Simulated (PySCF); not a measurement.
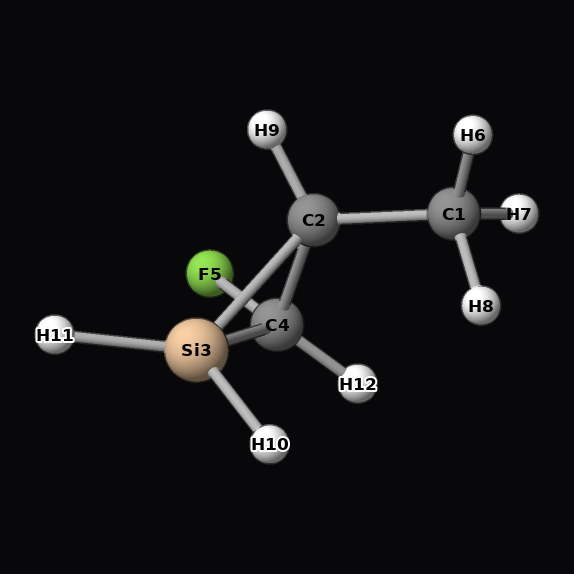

The questions are on isotropic NMR shieldings of the C atoms. Geometry: a frame of a GFN2-xTB molecular-dynamics simulation, not a minimum. Level of theory: GIAO PBE0/pcSseg-1 NMR shielding, non-relativistic, gas phase (PySCF 2.14.0).

Give the isotropic NMR shieldings of the C atoms atom by atom.

```tsv
atom	σ (ppm)
C1	161.3
C2	171.9
C4	87.4
```

The PBE0/pcSseg-1 NMR shielding run behind this (12 atoms in its input) took 6.3 s of wall time on one thread of AMD EPYC 9R14, with a peak memory of 0.62 GiB. The host was shared with other jobs, which can slow a run.
